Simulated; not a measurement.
**LiCl: a single-point run**

Aim: a sound single-point run of LiCl. The structure is shown as the input types it. The cell is built on a prototype (CsCl type) and needn't be the phase found in nature.

Method: density functional or hybrid calculation with the settings of its input, plane waves (as first typed).

## (1) The system as given

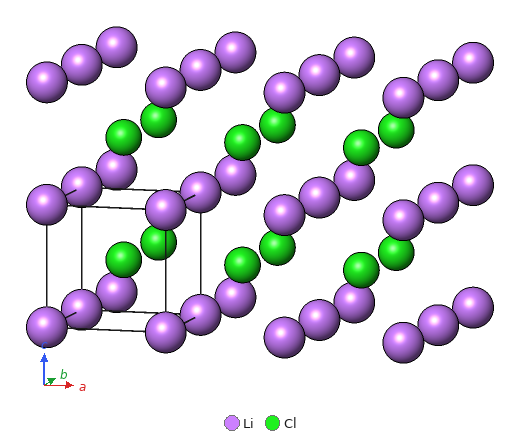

The starting structure, seen slightly off an axis (lithium purple, chlorine green). 3×2×2 cells are drawn. Atoms on the faces are drawn again on the opposite ones.

The cell carries a charge of +2 e.

As a file:

```
CELL_PARAMETERS angstrom
3.27112 0.00000 0.00000
0.00000 3.27112 0.00000
0.00000 0.00000 3.27112
ATOMIC_POSITIONS crystal
Li 0.00000 0.00000 0.00000
Cl 0.50000 0.50000 0.50000
```

## (2) Input and run

input.yaml reads:

```yaml
crystal:
  lattice:
    - [3.271123576, 0.0, 0.0]
    - [0.0, 3.271123576, 0.0]
    - [0.0, 0.0, 3.271123576]
  atoms:
    - { symbol: Li, position: [0.0, 0.0, 0.0] }
    - { symbol: Cl, position: [0.5, 0.5, 0.5] }
kpoints:
  mp_grid: { grid: [6, 6, 6] }
hamiltonian:
  xc: pbe
scf:
  occupations: { method: fixed }
  n_extra_bands: 4
  max_iter: 94
output:
  forces: true
  stress: true
  eigenvalues: true
total_charge: 2
```

The run is started by

```
dft run input.yaml --threads 4 --pin off --max-ram 3686MiB --backend cpu --events-out ev --progress --plain --runs-dir out
```

What happens when this is run?

This run ends as converged, with warnings (band overlap at count, metallic iterate, unresolved pair at count). It gives a pressure of 21 GPa, which is large; part of it can come from an unrelaxed start.

The suspect setting: total_charge is 2. The net charge is not the one intended, so the run treats another number of electrons.

The test: delete total_charge (the default then holds).

The run behind this (2 atoms in its input) took 0.29 s of wall time on 4 threads of Arm Neoverse V2. The host was shared, and the program was a development build.
